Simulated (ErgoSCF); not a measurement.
**SbF2 (SMILES [F][Sb][F]) at UKT1/STO-3G**

Aim: the vertical ionisation energy of SbF2 at UKT1/STO-3G, from 2 runs. 

The results are computed with ErgoSCF 3.8.

12 further runs of the same task are left out: 4 that didn't finish, 8 set aside as unsound or not needed.

### 1 Starting point

SbF2 has 3 atoms, charge 0, and is taken as a doublet. As SMILES, `[F][Sb][F]`. Geometry: a GFN2-xTB relaxation, a rough one for these elements and not checked as a minimum.

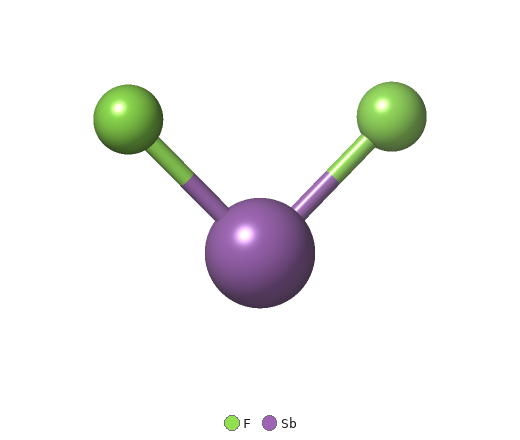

Viewed from a chosen angle; fluorine green, antimony purple.

### 2 A single-point energy at UKT1/STO-3G

File run.inp:

```
# F2Sb
set_nthreads("env")
molecule_inline
F  -1.66528335 2.17220239 -0.69173425
Sb -0.76807918 -1.51238561 -0.57853965
F  2.43336254 -0.65981677 1.27027390
EOF
tmpdir = "."
basis = "STO-3G"
XC.type = "GC2"
spin_polarization = 1
scf.convergence_threshold = 1e-05
scf.max_number_of_iterations = 80
scf.use_diagonalization = 1
scf.output_mulliken_pop = 1
run "KT1"
```

The basis set STO-3G is read from a file made from the Basis Set Exchange's data (not shown).

Launch:

```bash
$ ergo run.inp
```

Log:

```text
INMA ERGO version 3.8
INMA reading input from file run.inp
INMA F (charge=9.0) -1.665283 2.172202 -0.691734
INMA Sb (charge=51.0) -0.768079 -1.512386 -0.578540
INMA F (charge=9.0) 2.433363 -0.659817 1.270274
INMA  basis := STO-3G
INMA Basis really set to STO-3G
INMA  type := GC2
INMA  spin_polarization := 1
INMA  convergence_threshold := 1e-05
INMA  max_number_of_iterations := 80
INMA  use_diagonalization := 1
INMA  output_mulliken_pop := 1
INMA running KT1
INDF      This is a DFT calculation of type: KT1
INDF Weighted mixed functional:
INDF                       VWN:    1.00000
INDF                        KT:   -0.00600
INDF                    Slater:    1.00000
INMA Running KT1
INSC SCF_general constructor, number of basis functions: 37
INSC Min internuclear distance:      3.79394 a.u.  =      2.00767 Angstrom
INSC Max internuclear distance:      5.35432 a.u.  =      2.83338 Angstrom
INSC Euclidean norm of overlap matrix =          1.72715644651  (acc 1.49e-08)
INSC Euclidean norm of invCholFactor after truncation =          1.71760210960
INSC Beginning of SCF cycle 1
INDF Grid for charge 9: 42 radial points, 8100 total, r=21.435897
INDF Grid for charge 51: 57 radial points, 22206 total, r=23.592827
INDF Generating GC2 grid Radint = 5e-09 AngInt: [ 6 29 ]
INDF Grid pruned from 38406 to 36446 grid points.
INDF Electrons:  69.0000090   1e-07:  U-xc energy -180.630082 (serial)
INSC nuclearEnergy, energy_2el, energy = 257.091832, 2498.932424, -6809.268768
INSC Energy   1 =      -6809.26876809783
INSC maxabs FDS-SDF (alpha) is      318
INSC maxabs FDS-SDF (beta ) is      309
INDE E_HOMO =          0.01605742564
INDE E_LUMO =          0.05042749074
INDE E_HOMO =          0.00862347765
INDE E_LUMO =          0.02328811223
INSC <S2>_exact =   0.750, <S2> =          0.75002120662
INSC Beginning of SCF cycle 2
INDF Electrons:  69.0000125   2e-07:  U-xc energy -196.218769 (serial)
INSC nuclearEnergy, energy_2el, energy = 257.091832, 2720.076707, -6458.175434
INSC Energy   2 =      -6458.17543415597
INSC maxabs FDS-SDF (alpha) is    0.326
INSC maxabs FDS-SDF (beta ) is    0.319
INSC using DIIS to get combined Fock matrix, number of iters used for DIIS:  2
INDE E_HOMO =          0.20110618865
INDE E_LUMO =          0.22041355464
INDE E_HOMO =         -0.04118953107
INDE E_LUMO =          0.20311797609
INSC <S2>_exact =   0.750, <S2> =          0.75003192351
INSC Beginning of SCF cycle 3
INDF Electrons:  69.0000128   2e-07:  U-xc energy -198.328264 (serial)
INSC nuclearEnergy, energy_2el, energy = 257.091832, 2707.761497, -6458.542970
INSC Energy   3 =      -6458.54296990156  ( diff     -0.367535745597706 )
INSC maxabs FDS-SDF (alpha) is    0.175
INSC maxabs FDS-SDF (beta ) is    0.171
INSC using DIIS to get combined Fock matrix, number of iters used for DIIS:  3
INDE E_HOMO =          0.04152797241
INDE E_LUMO =          0.13326783860
INDE E_HOMO =          0.03189463662
INDE E_LUMO =          0.07339193558
INSC <S2>_exact =   0.750, <S2> =          0.75035322189
INSC Beginning of SCF cycle 4
INDF Electrons:  69.0000122   2e-07:  U-xc energy -196.701132 (serial)
INSC nuclearEnergy, energy_2el, energy = 257.091832, 2712.552465, -6459.489172
INSC Energy   4 =      -6459.48917176483  ( diff     -0.946201863262104 )
INSC maxabs FDS-SDF (alpha) is    0.206
INSC maxabs FDS-SDF (beta ) is    0.199
INSC using DIIS to get combined Fock matrix, number of iters used for DIIS:  4
INDE E_HOMO =          0.09663530291
INDE E_LUMO =          0.16557653776
INDE E_HOMO =          0.09945147853
INDE E_LUMO =          0.12546438527
INSC <S2>_exact =   0.750, <S2> =          0.75044937257
INSC Beginning of SCF cycle 5
INDF Electrons:  69.0000124   2e-07:  U-xc energy -196.409586 (serial)
INSC nuclearEnergy, energy_2el, energy = 257.091832, 2716.418923, -6458.901366
INSC Energy   5 =      -6458.90136617849  ( diff      0.587805586337709 )
INSC maxabs FDS-SDF (alpha) is    0.303
INSC maxabs FDS-SDF (beta ) is    0.297
INSC restarting DIIS because energy did not improve.
INSC mixing best Fock matrix so far with next one, stepLength =   0.400000
INDE E_HOMO =         -0.01404830533
INDE E_LUMO =          0.08333413855
INDE E_HOMO =         -0.14268577704
INDE E_LUMO =          0.01560956114
INSC <S2>_exact =   0.750, <S2> =          0.75002536597
INSC Beginning of SCF cycle 6
INDF Electrons:  69.0000122   2e-07:  U-xc energy -197.568640 (serial)
INSC nuclearEnergy, energy_2el, energy = 257.091832, 2706.643815, -6459.784938
INSC Energy   6 =      -6459.78493825643  ( diff     -0.295766491600261 )
INSC maxabs FDS-SDF (alpha) is   0.0938
INSC maxabs FDS-SDF (beta ) is    0.089
INSC mixing best Fock matrix so far with next one, stepLength =   0.400000
INSC increased steplength by factor 1.1, stepLength =   0.440000
INDE E_HOMO =         -0.02817719679
INDE E_LUMO =          0.08332163268
INDE E_HOMO =         -0.08726628950
INDE E_LUMO =          0.00569298091
INSC <S2>_exact =   0.750, <S2> =          0.75020831364
INSC Beginning of SCF cycle 7
INDF Electrons:  69.0000122   2e-07:  U-xc energy -197.165721 (serial)
INSC nuclearEnergy, energy_2el, energy = 257.091832, 2709.155535, -6459.855215
INSC Energy   7 =      -6459.85521518009  ( diff     -0.070276923661368 )
INSC maxabs FDS-SDF (alpha) is   0.0363
INSC maxabs FDS-SDF (beta ) is   0.0354
INSC mixing best Fock matrix so far with next one, stepLength =   0.440000
INSC increased steplength by factor 1.1, stepLength =   0.484000
INDE E_HOMO =         -0.03723078114
INDE E_LUMO =          0.07361111923
INDE E_HOMO =         -0.12387197958
INDE E_LUMO =         -0.00430709161
INSC <S2>_exact =   0.750, <S2> =          0.75015711945
INSC Beginning of SCF cycle 8
INDF Electrons:  69.0000122   2e-07:  U-xc energy -197.346076 (serial)
INSC nuclearEnergy, energy_2el, energy = 257.091832, 2708.116777, -6459.862012
INSC Energy   8 =      -6459.86201202836  ( diff     -0.006796848275371 )
INSC maxabs FDS-SDF (alpha) is   0.0255
INSC maxabs FDS-SDF (beta ) is   0.0238
INSC mixing best Fock matrix so far with next one, stepLength =   0.484000
INSC increased steplength by factor 1.1, stepLength =   0.532400
INDE E_HOMO =         -0.03802771180
INDE E_LUMO =          0.07449745697
INDE E_HOMO =         -0.10535078510
INDE E_LUMO =         -0.00543980942
INSC <S2>_exact =   0.750, <S2> =          0.75028446660
INSC Beginning of SCF cycle 9
INDF Electrons:  69.0000122   2e-07:  U-xc energy -197.207940 (serial)
INSC nuclearEnergy, energy_2el, energy = 257.091832, 2709.022132, -6459.863573
INSC Energy   9 =      -6459.86357287429  ( diff     -0.001560845923450 )
INSC maxabs FDS-SDF (alpha) is   0.0216
INSC maxabs FDS-SDF (beta ) is    0.021
INSC mixing best Fock matrix so far with next one, stepLength =   0.532400
INSC increased steplength by factor 1.1, stepLength =   0.585640
INDE E_HOMO =         -0.04196886344
INDE E_LUMO =          0.06986713437
INDE E_HOMO =         -0.12535818359
INDE E_LUMO =         -0.00943996024
INSC <S2>_exact =   0.750, <S2> =          0.75022349478
INSC Beginning of SCF cycle 10
INDF Electrons:  69.0000122   2e-07:  U-xc energy -197.336815 (serial)
INSC nuclearEnergy, energy_2el, energy = 257.091832, 2708.246473, -6459.863299
INSC Energy  10 =      -6459.86329902289  ( diff      0.000273851397651 )
INSC maxabs FDS-SDF (alpha) is   0.0227
INSC maxabs FDS-SDF (beta ) is   0.0214
INSC restarting DIIS because energy did not improve.
INSC changing stepLength from   0.585640 to   0.292820
INSC mixing best Fock matrix so far with next one, stepLength =   0.292820
INDE E_HOMO =         -0.04065604476
INDE E_LUMO =          0.07176200100
INDE E_HOMO =         -0.11694681017
INDE E_LUMO =         -0.00800328580
INSC <S2>_exact =   0.750, <S2> =          0.75024903395
INSC Beginning of SCF cycle 11
INDF Electrons:  69.0000122   2e-07:  U-xc energy -197.280326 (serial)
INSC nuclearEnergy, energy_2el, energy = 257.091832, 2708.575439, -6459.867402
INSC Energy  11 =      -6459.86740167192  ( diff     -0.003828797630376 )
INSC maxabs FDS-SDF (alpha) is   0.0035
INSC maxabs FDS-SDF (beta ) is  0.00303
INSC mixing best Fock matrix so far with next one, stepLength =   0.292820
INSC increased steplength by factor 1.1, stepLength =   0.322102
INDE E_HOMO =         -0.04100018199
INDE E_LUMO =          0.07153922237
INDE E_HOMO =         -0.11576560607
INDE E_LUMO =         -0.00846815694
INSC <S2>_exact =   0.750, <S2> =          0.75026932943
INSC Beginning of SCF cycle 12
INDF Electrons:  69.0000122   2e-07:  U-xc energy -197.269523 (serial)
INSC nuclearEnergy, energy_2el, energy = 257.091832, 2708.649807, -6459.867496
INSC Energy  12 =      -6459.86749568066  ( diff     -0.000094008743872 )
INSC maxabs FDS-SDF (alpha) is  0.00057
INSC maxabs FDS-SDF (beta ) is 0.000516
INSC mixing best Fock matrix so far with next one, stepLength =   0.322102
INSC increased steplength by factor 1.1, stepLength =   0.354312
INDE E_HOMO =         -0.04142935858
INDE E_LUMO =          0.07113161462
INDE E_HOMO =         -0.11628932377
INDE E_LUMO =         -0.00897700763
INSC <S2>_exact =   0.750, <S2> =          0.75027941097
INSC Beginning of SCF cycle 13
INDF Electrons:  69.0000122   2e-07:  U-xc energy -197.270941 (serial)
INSC nuclearEnergy, energy_2el, energy = 257.091832, 2708.646286, -6459.867501
INSC Energy  13 =      -6459.86750055742  ( diff     -0.000004876763342 )
INSC maxabs FDS-SDF (alpha) is 0.000304
INSC maxabs FDS-SDF (beta ) is 0.000228
INSC mixing best Fock matrix so far with next one, stepLength =   0.354312
INSC increased steplength by factor 1.1, stepLength =   0.389743
INDE E_HOMO =         -0.04169893217
INDE E_LUMO =          0.07088052152
INDE E_HOMO =         -0.11645126661
INDE E_LUMO =         -0.00930994145
INSC <S2>_exact =   0.750, <S2> =          0.75028916058
INSC Beginning of SCF cycle 14
INDF Electrons:  69.0000122   2e-07:  U-xc energy -197.270487 (serial)
INSC nuclearEnergy, energy_2el, energy = 257.091832, 2708.652479, -6459.867502
INSC Energy  14 =      -6459.86750197936  ( diff     -0.000001421931302 )
INSC maxabs FDS-SDF (alpha) is  0.00018
INSC maxabs FDS-SDF (beta ) is 0.000131
INSC mixing best Fock matrix so far with next one, stepLength =   0.389743
INSC increased steplength by factor 1.1, stepLength =   0.428718
INDE E_HOMO =         -0.04188632714
INDE E_LUMO =          0.07070017182
INDE E_HOMO =         -0.11663053211
INDE E_LUMO =         -0.00954102041
INSC <S2>_exact =   0.750, <S2> =          0.75029678437
INSC Beginning of SCF cycle 15
INDF Electrons:  69.0000122   2e-07:  U-xc energy -197.270622 (serial)
INSC nuclearEnergy, energy_2el, energy = 257.091832, 2708.653662, -6459.867502
INSC Energy  15 =      -6459.86750244039  ( diff     -0.000000461035597 )
INSC maxabs FDS-SDF (alpha) is 0.000111
INSC maxabs FDS-SDF (beta ) is 5.25e-05
INSC using DIIS to get combined Fock matrix, number of iters used for DIIS:  1
INDE E_HOMO =         -0.04214952597
INDE E_LUMO =          0.07044524182
INDE E_HOMO =         -0.11683949900
INDE E_LUMO =         -0.00987326712
INSC <S2>_exact =   0.750, <S2> =          0.75031143186
INSC Beginning of SCF cycle 16
INDF Electrons:  69.0000122   2e-07:  U-xc energy -197.270372 (serial)
INSC nuclearEnergy, energy_2el, energy = 257.091832, 2708.657771, -6459.867502
INSC Energy  16 =      -6459.86750232239  ( diff      0.000000118001481 )
INSC maxabs FDS-SDF (alpha) is 0.000207
INSC maxabs FDS-SDF (beta ) is 0.000228
INSC restarting DIIS because energy did not improve.
INSC mixing best Fock matrix so far with next one, stepLength =   0.428718
INDE E_HOMO =         -0.04199924394
INDE E_LUMO =          0.07059087557
INDE E_HOMO =         -0.11672020539
INDE E_LUMO =         -0.00968346857
INSC <S2>_exact =   0.750, <S2> =          0.75030300401
INSC Beginning of SCF cycle 17
INDF Electrons:  69.0000122   2e-07:  U-xc energy -197.270515 (serial)
INSC nuclearEnergy, energy_2el, energy = 257.091832, 2708.655422, -6459.867503
INSC Energy  17 =      -6459.86750256774  ( diff     -0.000000127351996 )
INSC maxabs FDS-SDF (alpha) is  4.9e-05
INSC maxabs FDS-SDF (beta ) is 9.19e-05
INSC mixing best Fock matrix so far with next one, stepLength =   0.428718
INSC increased steplength by factor 1.1, stepLength =   0.471590
INDE E_HOMO =         -0.04206156467
INDE E_LUMO =          0.07052928532
INDE E_HOMO =         -0.11678789563
INDE E_LUMO =         -0.00976182318
INSC <S2>_exact =   0.750, <S2> =          0.75030722726
INSC Beginning of SCF cycle 18
INDF Electrons:  69.0000122   2e-07:  U-xc energy -197.270569 (serial)
INSC nuclearEnergy, energy_2el, energy = 257.091832, 2708.655578, -6459.867503
INSC Energy  18 =      -6459.86750257759  ( diff     -0.000000009851647 )
INSC maxabs FDS-SDF (alpha) is 0.000109
INSC maxabs FDS-SDF (beta ) is 6.33e-05
INSC mixing best Fock matrix so far with next one, stepLength =   0.471590
INSC increased steplength by factor 1.1, stepLength =   0.518748
INDE E_HOMO =         -0.04209684281
INDE E_LUMO =          0.07049473185
INDE E_HOMO =         -0.11681866675
INDE E_LUMO =         -0.00980698170
INSC <S2>_exact =   0.750, <S2> =          0.75031053818
INSC Beginning of SCF cycle 19
INDF Electrons:  69.0000122   2e-07:  U-xc energy -197.270523 (serial)
INSC nuclearEnergy, energy_2el, energy = 257.091832, 2708.656105, -6459.867502
INSC Energy  19 =      -6459.86750248822  ( diff      0.000000089374225 )
INSC maxabs FDS-SDF (alpha) is 0.000113
INSC maxabs FDS-SDF (beta ) is 0.000141
INSC restarting DIIS because energy did not improve.
INSC changing stepLength from   0.518748 to   0.259374
INSC mixing best Fock matrix so far with next one, stepLength =   0.259374
INDE E_HOMO =         -0.04208097935
INDE E_LUMO =          0.07051028356
INDE E_HOMO =         -0.11680490482
INDE E_LUMO =         -0.00978666738
INSC <S2>_exact =   0.750, <S2> =          0.75030904483
INSC Beginning of SCF cycle 20
INDF Electrons:  69.0000122   2e-07:  U-xc energy -197.270544 (serial)
INSC nuclearEnergy, energy_2el, energy = 257.091832, 2708.655867, -6459.867503
INSC Energy  20 =      -6459.86750263046  ( diff     -0.000000052863470 )
INSC maxabs FDS-SDF (alpha) is  3.8e-05
INSC maxabs FDS-SDF (beta ) is 5.16e-05
INSC mixing best Fock matrix so far with next one, stepLength =   0.259374
INSC increased steplength by factor 1.1, stepLength =   0.285312
INDE E_HOMO =         -0.04209544012
INDE E_LUMO =          0.07049609834
INDE E_HOMO =         -0.11682022583
INDE E_LUMO =         -0.00980497392
INSC <S2>_exact =   0.750, <S2> =          0.75031051685
INSC Beginning of SCF cycle 21
INDF Electrons:  69.0000122   2e-07:  U-xc energy -197.270543 (serial)
INSC nuclearEnergy, energy_2el, energy = 257.091832, 2708.655961, -6459.867503
INSC Energy  21 =      -6459.86750264523  ( diff     -0.000000014769284 )
INSC maxabs FDS-SDF (alpha) is 3.45e-05
INSC maxabs FDS-SDF (beta ) is 2.12e-05
INSC mixing best Fock matrix so far with next one, stepLength =   0.285312
INSC increased steplength by factor 1.1, stepLength =   0.313843
INDE E_HOMO =         -0.04210701281
INDE E_LUMO =          0.07048482200
INDE E_HOMO =         -0.11683282371
INDE E_LUMO =         -0.00981956997
INSC <S2>_exact =   0.750, <S2> =          0.75031184284
INSC Beginning of SCF cycle 22
INDF Electrons:  69.0000122   2e-07:  U-xc energy -197.270542 (serial)
INSC nuclearEnergy, energy_2el, energy = 257.091832, 2708.656029, -6459.867503
INSC Energy  22 =      -6459.86750265023  ( diff     -0.000000005000402 )
INSC maxabs FDS-SDF (alpha) is 1.64e-05
INSC maxabs FDS-SDF (beta ) is 2.18e-05
INSC mixing best Fock matrix so far with next one, stepLength =   0.313843
INSC increased steplength by factor 1.1, stepLength =   0.345227
INDE E_HOMO =         -0.04211595398
INDE E_LUMO =          0.07047620589
INDE E_HOMO =         -0.11684286238
INDE E_LUMO =         -0.00983077650
INSC <S2>_exact =   0.750, <S2> =          0.75031301113
INSC Beginning of SCF cycle 23
INDF Electrons:  69.0000122   2e-07:  U-xc energy -197.270542 (serial)
INSC nuclearEnergy, energy_2el, energy = 257.091832, 2708.656076, -6459.867503
INSC Energy  23 =      -6459.86750265276  ( diff     -0.000000002528395 )
INSC maxabs FDS-SDF (alpha) is 1.93e-05
INSC maxabs FDS-SDF (beta ) is 1.14e-05
INSC mixing best Fock matrix so far with next one, stepLength =   0.345227
INSC increased steplength by factor 1.1, stepLength =   0.379750
INDE E_HOMO =         -0.04212259290
INDE E_LUMO =          0.07046991880
INDE E_HOMO =         -0.11685058301
INDE E_LUMO =         -0.00983901511
INSC <S2>_exact =   0.750, <S2> =          0.75031401524
INSC Beginning of SCF cycle 24
INDF Electrons:  69.0000122   2e-07:  U-xc energy -197.270542 (serial)
INSC nuclearEnergy, energy_2el, energy = 257.091832, 2708.656107, -6459.867503
INSC Energy  24 =      -6459.86750265412  ( diff     -0.000000001366061 )
INSC maxabs FDS-SDF (alpha) is 1.11e-05
INSC maxabs FDS-SDF (beta ) is 1.46e-05
INSC using DIIS to get combined Fock matrix, number of iters used for DIIS:  1
INDE E_HOMO =         -0.04213500294
INDE E_LUMO =          0.07045848020
INDE E_HOMO =         -0.11686558934
INDE E_LUMO =         -0.00985418200
INSC <S2>_exact =   0.750, <S2> =          0.75031622944
INSC Beginning of SCF cycle 25
INDF Electrons:  69.0000122   2e-07:  U-xc energy -197.270543 (serial)
INSC nuclearEnergy, energy_2el, energy = 257.091832, 2708.656156, -6459.867503
INSC Energy  25 =      -6459.86750264269  ( diff      0.000000011435077 )
INSC maxabs FDS-SDF (alpha) is 3.88e-05
INSC maxabs FDS-SDF (beta ) is 3.26e-05
INSC restarting DIIS because energy did not improve.
INSC mixing best Fock matrix so far with next one, stepLength =   0.379750
INDE E_HOMO =         -0.04212730632
INDE E_LUMO =          0.07046557507
INDE E_HOMO =         -0.11685628566
INDE E_LUMO =         -0.00984477507
INSC <S2>_exact =   0.750, <S2> =          0.75031485455
INSC Beginning of SCF cycle 26
INDF Electrons:  69.0000122   2e-07:  U-xc energy -197.270543 (serial)
INSC nuclearEnergy, energy_2el, energy = 257.091832, 2708.656125, -6459.867503
INSC Energy  26 =      -6459.86750265469  ( diff     -0.000000000571163 )
INSC maxabs FDS-SDF (alpha) is 1.53e-05
INSC maxabs FDS-SDF (beta ) is  9.8e-06
INSC mixing best Fock matrix so far with next one, stepLength =   0.379750
INSC increased steplength by factor 1.1, stepLength =   0.417725
INDE E_HOMO =         -0.04213019809
INDE E_LUMO =          0.07046302060
INDE E_HOMO =         -0.11685994945
INDE E_LUMO =         -0.00984822667
INSC <S2>_exact =   0.750, <S2> =          0.75031547254
INSC Beginning of SCF cycle 27
INDF Electrons:  69.0000122   2e-07:  U-xc energy -197.270543 (serial)
INSC nuclearEnergy, energy_2el, energy = 257.091832, 2708.656134, -6459.867503
INSC Energy  27 =      -6459.86750265483  ( diff     -0.000000000140062 )
INSC maxabs FDS-SDF (alpha) is 1.05e-05
INSC maxabs FDS-SDF (beta ) is 1.39e-05
INSC mixing best Fock matrix so far with next one, stepLength =   0.417725
INSC increased steplength by factor 1.1, stepLength =   0.459497
INDE E_HOMO =         -0.04213216211
INDE E_LUMO =          0.07046138240
INDE E_HOMO =         -0.11686255229
INDE E_LUMO =         -0.00985049993
INSC <S2>_exact =   0.750, <S2> =          0.75031597353
INSC Beginning of SCF cycle 28
INDF Electrons:  69.0000122   2e-07:  U-xc energy -197.270543 (serial)
INSC nuclearEnergy, energy_2el, energy = 257.091832, 2708.656140, -6459.867503
INSC Energy  28 =      -6459.86750265410  ( diff      0.000000000736691 )
INSC maxabs FDS-SDF (alpha) is 1.75e-05
INSC maxabs FDS-SDF (beta ) is 1.25e-05
INSC restarting DIIS because energy did not improve.
INSC changing stepLength from   0.459497 to   0.229749
INSC mixing best Fock matrix so far with next one, stepLength =   0.229749
INDE E_HOMO =         -0.04213127846
INDE E_LUMO =          0.07046211963
INDE E_HOMO =         -0.11686138232
INDE E_LUMO =         -0.00984947707
INSC <S2>_exact =   0.750, <S2> =          0.75031574800
INSC Beginning of SCF cycle 29
INDF Electrons:  69.0000122   2e-07:  U-xc energy -197.270543 (serial)
INSC nuclearEnergy, energy_2el, energy = 257.091832, 2708.656137, -6459.867503
INSC Energy  29 =      -6459.86750265598  ( diff     -0.000000001151420 )
INSC maxabs FDS-SDF (alpha) is 7.09e-06
INSC maxabs FDS-SDF (beta ) is 4.22e-06
RESC CONVERGED after  29 iterations.
RESC FINAL ENERGY:      -6459.86750265598
RESC FINAL <S2> =          0.75031574800
TISC Main SCF loop took      6.65 usr cpu s       0.05 sys cpu s       6.71 wall s
INSC SCF: dipole_moment_x [atomic units] =       0.02226722
INSC SCF: dipole_moment_y [atomic units] =       0.04374254
INSC SCF: dipole_moment_z [atomic units] =       0.01676160
INSC Sum of Mulliken charges (electrons):      69.0000000
INSC Mulliken charge of atom 0 =      -0.1337209
INSC Mulliken charge of atom 1 =       0.2674182
INSC Mulliken charge of atom 2 =      -0.1336973
INSC Sum of Mulliken atomic charges:       0.0000000
INSC Mulliken spin density of atom 0 =       0.1485419
INSC Mulliken spin density of atom 1 =       0.7029090
INSC Mulliken spin density of atom 2 =       0.1485491
INSC Sum of Mulliken atomic spin densities:       1.0000000
```

It took 7.2 s on 1 thread of Arm Neoverse V2, shared host; peak memory 0.26 GiB.

(Part 1 of 2 ends here.)
